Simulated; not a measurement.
C2H3GeN

The calculation's input:

```
crystal:
  periodic: [false, false, false]
  atoms:
    - {symbol: C, position_ang: [0.797735, 1.146636, 3.174067]}
    - {symbol: C, position_ang: [1.620732, 0.003687, 2.751790]}
    - {symbol: Ge, position_ang: [1.260279, 1.114052, 1.009614]}
    - {symbol: "N", position_ang: [-0.037780, 1.606986, 2.278712]}
    - {symbol: H, position_ang: [0.971524, 1.676744, 4.134743]}
    - {symbol: H, position_ang: [1.032428, -0.910879, 2.606397]}
    - {symbol: H, position_ang: [2.581726, -0.192758, 3.245764]}
basis:
  gaussian:
    orbitals: def2-TZVPD
hamiltonian:
  xc: {name: PBE0}
output:
  forces: true
  orbitals: {seedname: orbitals}
```

Launched as:

```sh
dft run input.yaml --threads 2 --pin off --max-ram 4350MiB --events-out events.jsonl --progress --plain --runs-dir runs
```

Geometry: PBE0-D3(BJ)/def2-SVP.

Theory: isolated molecule in a Gaussian basis; Kohn-Sham density functional theory, functional PBE0.

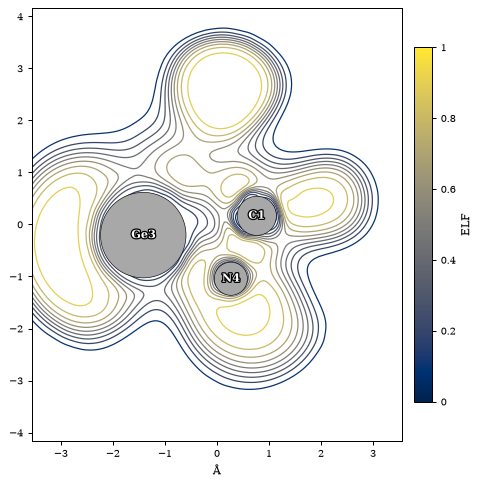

Figure 1. Electron localisation function on the plane of atoms Ge3, C1 and N4. Grey discs cover the atomic cores.

Q: What does the map show?

A: The section cuts through C, Ge and N sites. C–N (1.31 Å): the ELF peaks at about 0.90 between the atoms (a covalent bond). Ge–N (1.88 Å): the ELF peaks at about 0.85 in the valence shell of N, 0.6 Å from its nucleus, and is about 0.45 at the midpoint. C–Ge (2.21 Å): the ELF peaks at about 0.60 in the valence shell of C, 0.6 Å from its nucleus, and is about 0.25 at the midpoint. The ELF also peaks beside N4, away from the bonds: lone-pair regions.

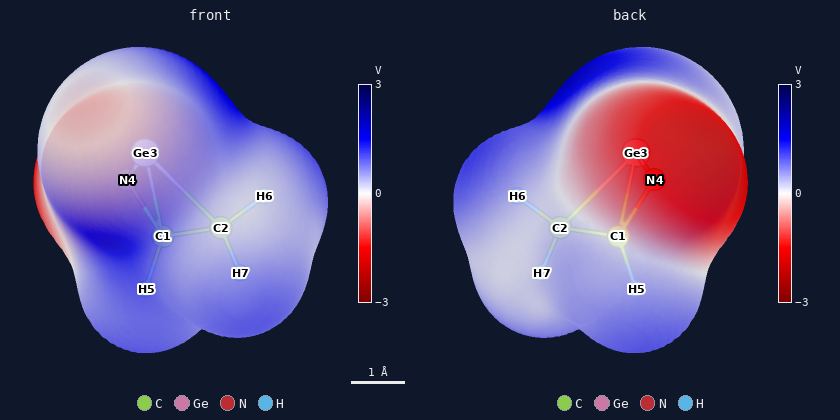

Figure 2. The molecular electrostatic potential painted on the density surface at 0.002 e/bohr³, seen from the front and from behind; the colour scale runs from red (negative) to blue (positive).

Q: Where is the surface potential most negative and most positive?

A: The most negative region (about −2.0 V, or −46 kcal/mol for a unit charge) lies over N4, the most positive (about +1.9 V, or +44 kcal/mol for a unit charge) over Ge3. N4 is a likely acceptor of a hydrogen bond.

Q: What dipole moment does the calculation give?

A: Its dipole moment is 2.35 D.

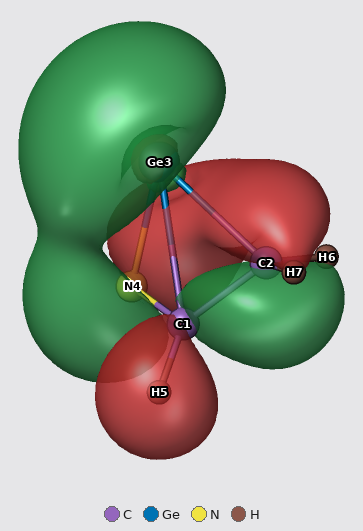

Figure 3. The HOMO at ±0.08 Å⁻³ᐟ² (green and red are the two phases), seen at a tilt.

Q: Where does this orbital lie, and at what energy?

A: It lies mainly on Ge3 (about 40 %), N4 (about 30 %), C2 (about 15 %), C1 (about 10 %) and H5 (about 5 %). Its energy is −6.56 eV.

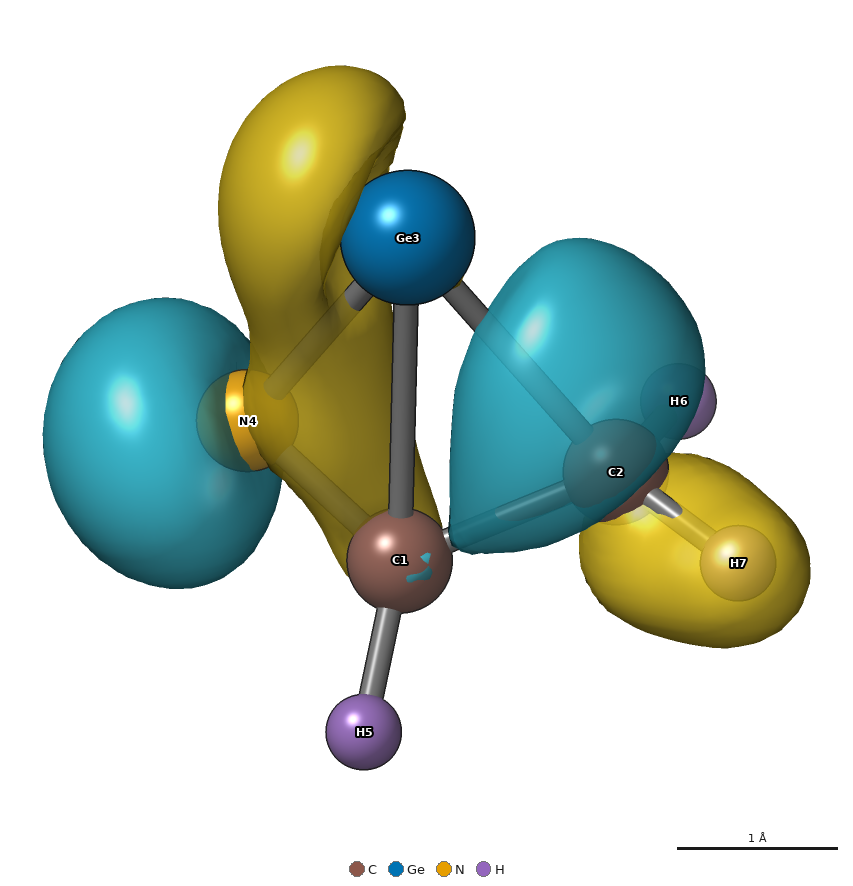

Figure 4. The HOMO−1 at ±0.15 Å⁻³ᐟ² (yellow and cyan are the two phases), seen across its widest extent.

Q: Where does this orbital lie, and at what energy?

A: By Hirshfeld shares it lies mainly on N4 (about 40 %), C2 (about 25 %), Ge3 (about 20 %) and C1 (about 10 %). Its energy is −7.32 eV.

Run time: the run behind this (7 atoms in its input) took 4.5 s of wall time on 2 threads of Arm Neoverse V2. The host was shared, so the time is rough. The program was a development build.
